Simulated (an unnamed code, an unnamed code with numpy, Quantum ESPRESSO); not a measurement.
# Quantum ESPRESSO and the unnamed code on the carriers of GeCl2 (invented, CdI2 type), part 4 of 4

Wanted: the same band-edge quantities of GeCl2 (invented, CdI2 type) from two programs at one cell.

Quantum ESPRESSO 7.5 and the unnamed code; DFT PBEsol, scalar-relativistic, plane waves, GBRV ultrasoft pseudopotentials (the session's first sound run).

So far, bulk modulus (GPa): step 6 (deformation potentials, Quantum ESPRESSO) 4.1.

## (7) Zone-centre phonons and dielectric response, Quantum ESPRESSO (continued)

Normalised displacements of the dynamical-matrix file; no sum rule. Modes at Γ, with each element's share of the kinetic energy (negative means imaginary):

```
mode  frequency (cm⁻¹)     symmetry  Ge %  Cl %
   1             -23.9   E_u L_3' I    66    34
   2             -23.9   E_u L_3' I    66    34
   3             -21.7  A_2u L_2' I    51    49
   4              49.2   E_u L_3' I    34    66
   5              49.2   E_u L_3' I    34    66
   6             159.4    E_g L_3 R     0   100
   7             159.4    E_g L_3 R     0   100
   8             197.7   A_1g L_1 R     0   100
   9             237.4  A_2u L_2' I    49    51
```

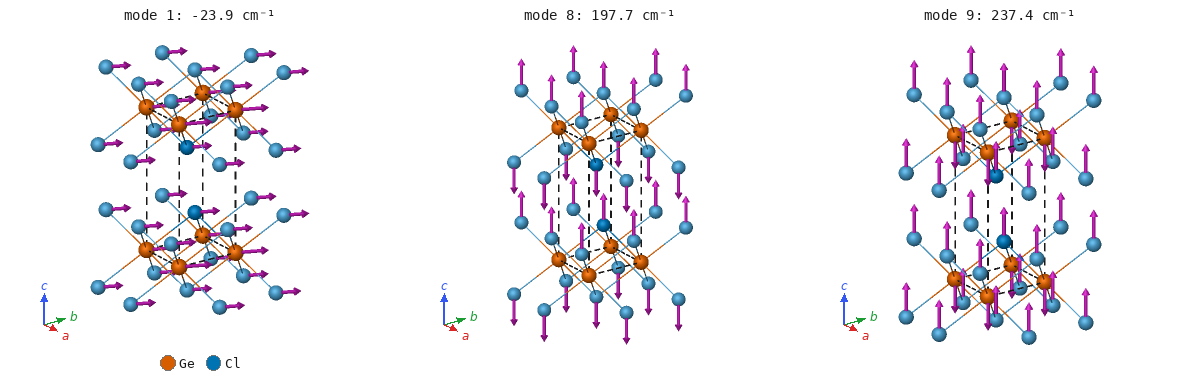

Displacement patterns of modes 1, 8 and 9 at Γ; arrows are exaggerated. Some periodic images of atoms are drawn too.

## (8) Modes, infrared intensities and the static constant, Quantum ESPRESSO

The dynamical matrix is diagonalised with the sum rule, and the modes' dipoles give the ionic part of the static constant.

File dynmat.in:

```
&INPUT
  fildyn = 'g.dyn'
  asr    = 'simple'
  fileig = 'dynmat.eig'
  lperm  = .true.
/
```

The run is started by

```bash
$ dynmat.x -in dynmat.in > dynmat.out
```

Numbers of over 12 decimals in the logs are rounded to 6 here.

The program printed:

```text
[banner, memory and clock lines left out]
Program DYNMAT v.7.5

     Reading Dynamical Matrix from file g.dyn
     ...Force constants read
     ...epsilon and Z* read
     A direction for q was not specified:TO-LO splitting will be absent

     Polarizability (A^3 units)
     multiply by 0.459970 for Clausius-Mossotti correction
        26.880277   -0.000000    0.000000
         0.000000   26.880277    0.000000
         0.000000    0.000000   13.603569

     IR activities are in (D/A)^2/amu units

# mode   [cm-1]    [THz]      IR
    1     -0.00   -0.0000    0.0000
    2     -0.00   -0.0000    0.0000
    3     -0.00   -0.0000    0.0000
    4     53.17    1.5939   11.6396
    5     53.17    1.5939   11.6396
    6    159.42    4.7794    0.0000
    7    159.42    4.7794    0.0000
    8    197.65    5.9254    0.0000
    9    238.30    7.1442    1.2134

Electronic dielectric permittivity tensor (relative, adimensional)
         5.216343   -0.000000    0.000000
         0.000000    5.216343    0.000000
         0.000000    0.000000    3.133807

 ... with zone-center polar mode contributions
       114.837018   -0.000000    0.000000
        -0.000000  114.837018   -0.000000
         0.000000   -0.000000    3.702625

0     0.000000   0.000000   )
 (  0.000000   0.000000     0.000000   0.000000    -0.707107   0.000000   )
 ( -0.000000   0.000000    -0.000000   0.000000     0.707107   0.000000   )
     freq (    9) =       7.144179 [THz] =     238.304153 [cm-1]
 ( -0.000000   0.000000    -0.000000   0.000000    -0.568072   0.000000   )
 ( -0.000000   0.000000     0.000000   0.000000     0.581934   0.000000   )
 (  0.000000   0.000000     0.000000   0.000000     0.581934   0.000000   )
 **************************************************************************
```

Unit eigenvectors of the mass-weighted matrix after the sum rule; no LO-TO term. Modes at Γ, with each element's share of the kinetic energy:

| mode | frequency (cm⁻¹) | symmetry | Ge % | Cl % |
| --- | --- | --- | --- | --- |
| 1 | 0.0 | E_u L_3' I | 51 | 49 |
| 2 | 0.0 | E_u L_3' I | 51 | 49 |
| 3 | 0.0 | A_2u L_2' I | 51 | 49 |
| 4 | 53.2 | E_u L_3' I | 49 | 51 |
| 5 | 53.2 | E_u L_3' I | 49 | 51 |
| 6 | 159.4 | E_g L_3 R | 0 | 100 |
| 7 | 159.4 | E_g L_3 R | 0 | 100 |
| 8 | 197.6 | A_1g L_1 R | 0 | 100 |
| 9 | 238.3 | A_2u L_2' I | 49 | 51 |

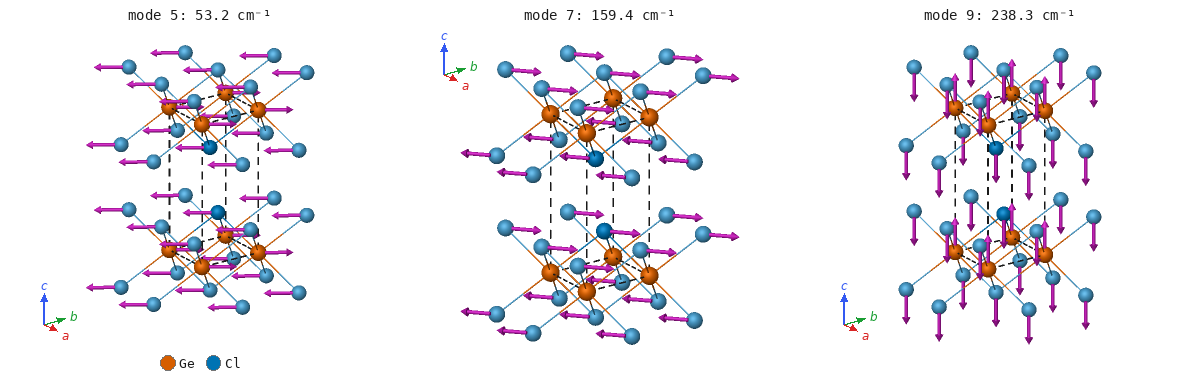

Displacement patterns of modes 5, 7 and 9 at Γ; arrows are exaggerated. Some periodic images of atoms are drawn too.

Each mode apart, no LO-TO term. Lines of the infrared spectrum (strongest = 100):

```csv
position (cm⁻¹),lines merged,label,"IR intensity, relative"
53,2,E_u L_3' I,100
159,2,E_g L_3 R,0.0
198,1,A_1g L_1 R,0.0
238,1,A_2u L_2' I,5.2
```

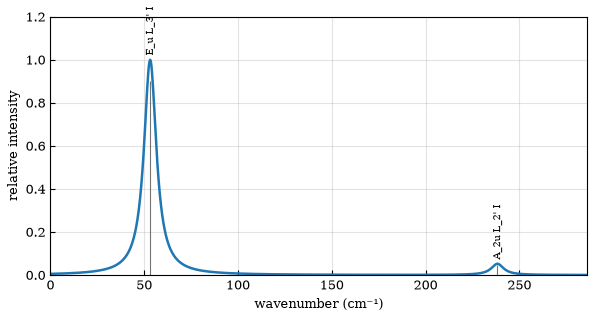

The infrared spectrum, broadened with Lorentzians of width 8 cm⁻¹; bars mark the lines.

ε₀ (ions relaxed, fixed cell):

```
114.8   0.0   0.0
  0.0 114.8   0.0
  0.0   0.0   3.7
```

## (9) Bands over the whole zone, the unnamed code

This step: DFT PBEsol, scalar-relativistic, plane waves, PAW (unnamed code).

File input.yaml:

```yaml
crystal:
  lattice:
    - [3.8513536758, 0.0, 0.0]
    - [-1.9256768379, 3.3353701222, 0.0]
    - [0.0, 0.0, 6.236632778]
  atoms:
    - { symbol: Ge, position: [0.0, 0.0, 0.0] }
    - { symbol: Cl, position: [0.3333333333, 0.6666666667, 0.235286238] }
    - { symbol: Cl, position: [0.6666666667, 0.3333333333, 0.764713762] }
kpoints:
  mp_grid: { grid: [9, 9, 4] }
  band_path:
    path:
      - [[0.0, 0.0, 0.0], [0.5, 0.0, 0.0], [0.33333333, 0.33333333, 0.0], [0.0, 0.0, 0.0], [0.0, 0.0, 0.5], [0.5, 0.0, 0.5], [0.33333333, 0.33333333, 0.5], [0.0, 0.0, 0.5]]
      - [[0.5, 0.0, 0.5], [0.5, 0.0, 0.0]]
      - [[0.33333333, 0.33333333, 0.5], [0.33333333, 0.33333333, 0.0]]
    npoints: 8
hamiltonian:
  xc: pbesol
scf:
  occupations: { method: gaussian, width: 0.01 }
  n_extra_bands: 9
output:
  eigenvalues: true
  boltztrap: { nscf_kmesh: [18, 18, 8] }
checkpoint:
  read: start.run
  write: ck
  compress: false
  write_wavefunctions: false
  write_every: 100000
```

The run is started by

```bash
$ dft run input.yaml --threads 4 --pin off --max-ram 9216MiB --backend cpu --events-out ev --progress --plain --runs-dir out
```

The program printed:

```text
Warning: checkpoint.read: basis.xc_grid differs: saved 2, current 1 (points along each axis for each point of the dense box; where the key is left out runs that use forces, runs that use the stress, dielectric runs by a finite field, finite-displacement phonons, runs of phonons.displacement_patterns under a GGA or a meta-GGA, phonons by method: dfpt, dielectric runs by the response, runs on support functions, runs on [...]
[...]
--- Band table (eV; the first three rows and the last of 43) ---
  k-point 0: bands = [... 10 lower, 0.8591, 0.8591, 1.2133, 1.7865, 5.3495, 6.8077, 6.8077, 10.4482, ... 5 higher]
  k-point 1: bands = [... 10 lower, 0.7918, 0.8897, 0.8897, 2.2207, 5.2807, 6.7702, 6.7702, 10.7679, ... 5 higher]
  k-point 2: bands = [... 10 lower, 0.7771, 0.9094, 0.9094, 2.4846, 5.2084, 6.7335, 6.7335, 11.3661, ... 5 higher]
  k-point 42: bands = [... 10 lower, -0.7542, 0.9699, 0.9699, 2.8680, 7.1270, 7.1270, 7.8130, 11.7485, ... 5 higher]
[key lines of the parts left out:]
SCF converged after 3 iterations
Free energy (F): -6377.369174 eV
Fermi energy:    4.038168 eV
```

Wall time 5.7 s (4 threads); peak memory 0.47 GiB; 22 s of CPU time.

This step gave:

```yaml
free_energy: -6377.3692 eV
energy_per_atom: -2125.7897 eV
gap_on_the_ground_state_mesh: 2.340 eV
direct_gap_on_the_ground_state_mesh: 2.724 eV
```

Electronic bands along the path, in eV, zero at the Fermi level of the run; v1 is the highest filled band, c1 the lowest empty one:

```csv
point,v4,v3,v2,v1,c1,c2,c3,c4
Γ,-3.18,-3.18,-2.83,-2.25,1.31,2.77,2.77,6.41
M,-4.28,-3.26,-3.10,-1.79,2.19,3.45,4.07,5.29
K,-4.63,-3.45,-3.45,-1.42,3.56,3.56,3.85,6.63
Γ,-3.18,-3.18,-2.83,-2.25,1.31,2.77,2.77,6.41
A,-3.26,-3.13,-3.13,-1.55,1.17,2.69,2.69,7.33
L,-3.93,-3.22,-3.20,-1.90,2.36,3.62,3.63,5.73
H,-4.79,-3.07,-3.07,-1.17,3.09,3.09,3.77,7.71
A,-3.26,-3.13,-3.13,-1.55,1.17,2.69,2.69,7.33
jump to L,-3.93,-3.22,-3.20,-1.90,2.36,3.62,3.63,5.73
M,-4.28,-3.26,-3.10,-1.79,2.19,3.45,4.07,5.29
jump to H,-4.79,-3.07,-3.07,-1.17,3.09,3.09,3.77,7.71
K,-4.63,-3.45,-3.45,-1.42,3.56,3.56,3.85,6.63
```

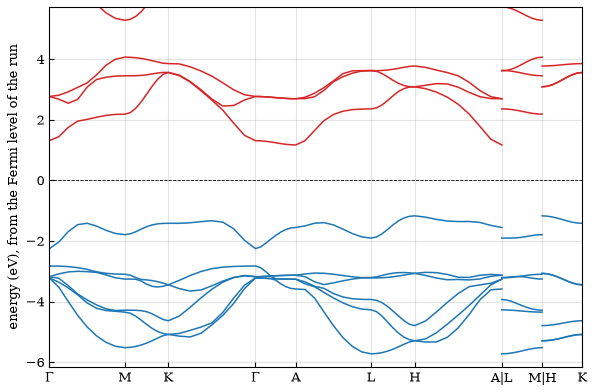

Electronic bands along the path; lines of filled and empty bands in two colours.

On this path the gap is indirect, 2.34 eV, with the valence top at H and the conduction bottom at A. The least direct gap is 2.72 eV.

## (10) Effective masses, the unnamed code

input.yaml, the sections that differ from step 9:

```yaml
kpoints:
  mp_grid: { grid: [9, 9, 4] }
output:
  eigenvalues: true
  eigenstates:
    kpoints:
      - [0.0, 0.0, -0.5]
      - [0.004903696, -0.002451848, -0.5]
      - [0.0, 0.004246725, -0.5]
      - [0.0, 0.0, -0.492059273]
      - [0.003467437, 0.00126917, -0.5]
      - [0.003467437, -0.004736606, -0.5]
      - [0.003467437, -0.001733718, -0.494385058]
      - [0.003467437, -0.001733718, -0.505614942]
      [... 151 more points cut here ...]
# crystal, hamiltonian, scf, checkpoint: as in step 9
```

The program printed:

```text
[...]
Crystal: 3 atoms, lattice volume = 80.114 Å³
Basis set: ecut = 420 eV, 1557 PW (Γ)
Bands: 23, of which v1, the nominal top of the filled ones, is band 14 counted from 1 (13 counted from 0)
Symmetry: 12 space group operations
[...]
k-points: 43 of 324
[...]
--- Band table (eV; the first three rows and the last of 43) ---
  k-point 0: bands = [... 10 lower, 0.8591, 0.8591, 1.2133, 1.7865, 5.3495, 6.8077, 6.8077, 10.4482, ... 5 higher]
  k-point 1: bands = [... 10 lower, 0.7918, 0.8897, 0.8897, 2.2207, 5.2807, 6.7702, 6.7702, 10.7679, ... 5 higher]
  k-point 2: bands = [... 10 lower, 0.7771, 0.9094, 0.9094, 2.4846, 5.2084, 6.7335, 6.7335, 11.3661, ... 5 higher]
  k-point 42: bands = [... 10 lower, -0.7542, 0.9699, 0.9699, 2.8680, 7.1270, 7.1270, 7.8130, 11.7485, ... 5 higher]
[key lines of the parts left out:]
SCF converged after 3 iterations
Free energy (F): -6377.369174 eV
Fermi energy:    4.038168 eV
```

The job ended after 3.5 s (4 threads; peak memory 0.4 GiB; 13 s of CPU time).

Numbers from this step:

- gap: 2.340 eV

Principal masses from central differences at 0.008 and 0.03 1/Å; none where several bands meet, where no mass tensor could be fitted or where the gap at the point is too small for a parabola; further search points (duplicates, points on the flank of a listed extremum, points without a mass tensor) are left out. Band extrema:

```csv
band,point,k1,k2,k3,valleys in the zone,degeneracy,E - E_VBM (eV),direct gap there (eV),m1 (m_e),m2 (m_e),m3 (m_e),DOS mass of one valley (m_e),conductivity mass (m_e),non-parabolicity (1/eV)
conduction,A,0,0,-0.5,1,1,2.34,2.724,0.347,0.347,2.63,0.682,0.488,-
valence,H,0.3333,0.3333,-0.5,2,1,0,4.259,1.22,1.22,1.64,1.34,1.33,-
```

Cartesian directions of the cell. Directional masses, by row:

```
      band  point  branch from the edge  offset from the edge (eV)  m along 100 (m_e)  m along 010 (m_e)  m along 001 (m_e)  m along 110 (m_e)  m along 101 (m_e)  m along 011 (m_e)  m along 111 (m_e)
conduction      A                     1                          0              0.347              0.347               2.65              0.347              0.612              0.613              0.488
   valence      H                     1                          0               1.22               1.22               1.63               1.22                1.4                1.4               1.33
```

The refined gap is 2.340 eV, within a few meV of the value on the ground-state mesh.

## (11) Transport from the interpolated bands, the unnamed code

This step: DFT PBEsol, scalar-relativistic, plane waves, PAW (unnamed code with numpy post-processing).

Numbers from this step:

* hole density-of-states mass at 300 K: 2.47 m_e, all valleys
* electron density-of-states mass at 300 K: 0.726 m_e, all valleys; rough where light
* gap used: 2.340 eV

Mean of the diagonal. Table of Seebeck coefficient by n-type doping:

```
n-type doping (cm^-3)  300 K (μV/K)  600 K (μV/K)  900 K (μV/K)
               1.0e17          -647          -737          -784
               1.0e18          -449          -538          -586
               3.0e18          -356          -444          -491
               1.0e19          -256          -341          -388
               3.0e19          -171          -250          -294
               1.0e20         -93.8          -155          -195
               3.0e20         -40.3         -78.9          -112
               1.0e21         -13.9         -32.5         -64.4
```

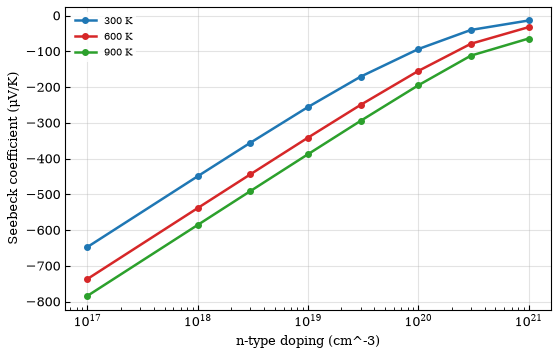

Seebeck coefficient against n-type doping.

Mean of the diagonal. Seebeck coefficient against p-type doping:

```csv
p-type doping (cm^-3),300 K (μV/K),600 K (μV/K),900 K (μV/K)
1.0e17,825,983,1039
1.0e18,627,785,840
3.0e18,532,690,746
1.0e19,430,587,642
3.0e19,338,493,548
1.0e20,245,392,444
3.0e20,176,304,351
1.0e21,136,216,252
```

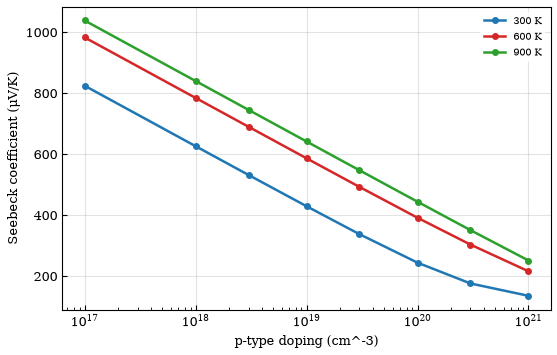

Seebeck coefficient against p-type doping.

Settings: bands on 18×18×8 points, 1514 star functions (5 a point), sums on 90×90×50; no shift of the gap.

The thermal density-of-states mass of electrons, 0.73 mₑ, agrees with 0.68 mₑ from the curvature and the valley count.

## (12) Deformation potentials, the unnamed code

This step gave:

```
conduction volume potential             : -1.622 eV, from the deepest semicore band
valence volume potential                : 0.243 eV, from the deepest semicore band
longitudinal constants                  : 42.2, 42.2, 4.4 GPa, along x, y and z of the run's Cartesian frame, ions relaxed
effective acoustic potentials           : 1.92, 1.06 eV, electrons and holes, as the scattering model takes them: the volume part, with a shear part where a uniaxial potential or b and d were obtained; below cubic symmetry the r.m.s. over the strain directions that were run, each counted once
bulk modulus                            : 4.2 GPa
volume deformation potential of the gap : -1.865 eV, dE_gap/dlnV
pressure coefficient of the gap         : -261.1 meV/GPa
```

Central differences at +-0.005; hydro per unit volume strain; mean over a degenerate set; potential at the nuclei: smooth potential under a Gaussian of 0.2 Å, mean over atoms; neither reference gives absolute potentials. Deformation, by row:

| strain | band | point | kx (Å⁻¹) | ky (Å⁻¹) | kz (Å⁻¹) | dE/d(strain), from the electrostatic potential at the nuclei (eV) | the same from the deepest semicore band (eV) | lowest branch less the mean (eV) | highest branch less the mean (eV) |
| --- | --- | --- | --- | --- | --- | --- | --- | --- | --- |
| hydro | conduction | A | 0 | 0 | -0.504 | -2.674 | -1.622 | - | - |
| hydro | valence | H | -1.088 | 0 | -0.504 | -0.809 | 0.243 | - | - |
| xx | conduction | A | 0 | 0 | -0.504 | -4.159 | -2.68 | - | - |
| xx | valence | H | -1.088 | 0 | -0.504 | -0.525 | 0.953 | - | - |
| zz | conduction | A | 0 | 0 | -0.504 | 0.258 | 0.395 | - | - |
| zz | valence | H | -1.088 | 0 | -0.504 | -1.285 | -1.148 | - | - |

One per cent more volume, by uniform scaling, moves the gap of 2.34 eV by -19 meV.

## (13) Zone-centre phonons and dielectric response, the unnamed code

The force constants come from the linear response of the density to a displacement.

This step: DFT PBEsol, scalar-relativistic, plane waves, PAW (unnamed code).

input.yaml, the sections that differ from step 10:

```yaml
scf:
  occupations: { method: fixed }
output:
  eigenvalues: true
phonons:
  method: dfpt
  dielectric: true
  rigid_motions: translations
# crystal, kpoints, hamiltonian: as in step 10
# checkpoint: removed
```

The program printed:

```text
[...]
Crystal: 3 atoms, lattice volume = 80.114 Å³
Basis set: ecut = 420 eV, 1557 PW (Γ), exchange–correlation on 54×54×90 points (8 copies of the dense FFT grid, shifted against one another)
Bands: 18, of which v1, the nominal top of the filled ones, is band 14 counted from 1 (13 counted from 0)
Symmetry: 12 space group operations
k-points: 95 of 324 (irreducible under 2 space group operations, time reversal used)
[...]
optical modes at Γ + LO–TO along q̂ = [1.0000, 0.0000, 0.0000]:
      ω (cm⁻¹)  modes    IR ((D/Å)²/amu)
[...]
optical modes at Γ + LO–TO along q̂ = [0.0000, 1.0000, 0.0000]:
      ω (cm⁻¹)  modes    IR ((D/Å)²/amu)
[...]
optical modes at Γ + LO–TO along q̂ = [0.0000, 0.0000, 1.0000]:
      ω (cm⁻¹)  modes    IR ((D/Å)²/amu)
         51.87      2            23.2017
        159.32      2             0.0000
        197.58      1             0.0000
        258.74      1             1.2037
[key lines of the parts left out:]
SCF converged after 9 iterations
Free energy (F): -6377.369146 eV
Fermi energy:    2.867958 eV
```

Wall time 37 s (4 threads); peak memory 0.8 GiB.

Numbers from this step:

| Property | Result |
| --- | --- |
| free energy | -6377.3691 eV |
| VBM k | 0.3333, 0.3333, -0.5 |
| CBM k | 0, 0, -0.5 |
| point group | -3m |

ε∞:

```
5.21 0.00 0.00
0.00 5.21 0.00
0.00 0.00 3.13
```

ε₀ (ions relaxed, fixed cell):

```
120.0   0.0   0.0
  0.0 120.0   0.0
  0.0   0.0   3.7
```

Born charge (rows field, columns displacement) (e), principal values of the symmetric part by kind of site:

```csv
atom,atoms with these values,low,middle,high,mean
Ge1,1,1.37,4.25,4.25,3.29
Cl2,2,-2.12,-2.12,-0.68,-1.64
```

In full for Cl2:

```
-2.12  0.00  0.00
 0.00 -2.12  0.00
 0.00  0.00 -0.68
```

The ions raise the dielectric constant from 4.52 to 81.2, as means over the axes. At Γ itself the modes leave out the LO-TO term; with it the longitudinal polar modes lie above their transverse partners.

## (14) Results

```
gap                                     : 2.34 (Quantum ESPRESSO), 2.34 (unnamed code) eV
electron conductivity mass              : 0.486 (Quantum ESPRESSO), 0.488 (unnamed code) mₑ
Seebeck, n-type 1e19 cm⁻³, 300 K        : -256 (Quantum ESPRESSO), -256 (unnamed code) µV/K
Seebeck, p-type 1e19 cm⁻³, 300 K        : 430 (Quantum ESPRESSO), 430 (unnamed code) µV/K
volume deformation potential of the gap : -1.86 (Quantum ESPRESSO), -1.86 (unnamed code) eV
pressure coefficient of the gap         : -262 (Quantum ESPRESSO), -261 (unnamed code) meV/GPa
bulk modulus                            : 4.1 (Quantum ESPRESSO), 4.2 (unnamed code) GPa
ε∞                                      : 4.52 (Quantum ESPRESSO), 4.52 (unnamed code)
static dielectric constant              : 77.8 (Quantum ESPRESSO), 81.2 (unnamed code)
```

What this shows: The gaps differ by 2 meV. Among the quantities of the table that exceed 0.2 in their units, and the masses, the largest relative difference is in the static dielectric constant (4 %), and the median over these 9 is 0.0 %. The programs use different potentials, which explains part of the differences. Potentials of a single edge depend on each program's reference level, so only differences of edges are ranked here. The runs shown took, of CPU time, 3 min in the unnamed code, on shared hosts. The structure was relaxed in Quantum ESPRESSO beforehand. The strained runs behind the potentials are not shown. Semilocal functionals usually give gaps that are too small, and light masses that are too light along with them. Spin–orbit coupling is left out, which can shift and split bands of the heavier elements. The structure was built on a prototype and is not known to exist; its stability against other structures was not tested. Below cubic symmetry pressure strains the axes unequally, so the pressure coefficient is built from the potentials along the axes and differs from −a/B.

[Launcher and loader lines and one remark on files are left out of these logs.]

[Logs are printed without paths, hosts, clocks, repeated set-up lines and the standing remarks that a program may print on its own settings, such as how far it seeks lower states.]

[Hosts, paths, dates, database ids (printed as entryN), source tags and the programs' standing remarks are cut or masked in the printed files.]
